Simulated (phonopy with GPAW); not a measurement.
# GeCl₂: zone-centre modes as displacements

A single layer of GeCl₂ with a hexagonal cell, 2.9 Å from its lowest to its highest nuclei. Drawn are two of the zone-centre modes. The arrows give direction and relative size of each atom's displacement. Modes computed with LDA in GPAW and phonopy from the forces in 1 × 1 × 1 supercells with displaced atoms (9 × 9 × 1 k-points for the unit cell).

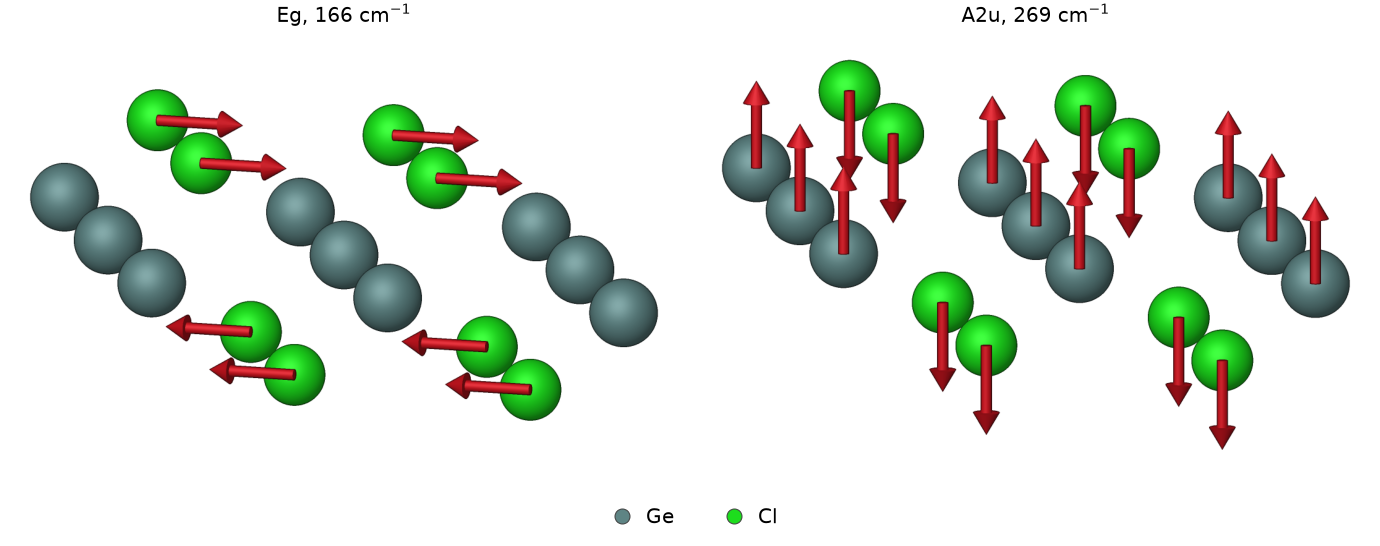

- The Eg mode at 166 cm⁻¹ is twofold, so the motion can also point elsewhere; in it the Ge atom stays at rest and the Cl atoms move.
- The A2u mode at 269 cm⁻¹: Cl has 51 % of the kinetic energy.

Run time: 2.5 min on 2 MPI ranks of Arm Neoverse N1, shared host (GPAW, forces on displaced supercells, LDA, GeCl2, 3 atoms, k-mesh 9×9×1, supercell 1×1×1).
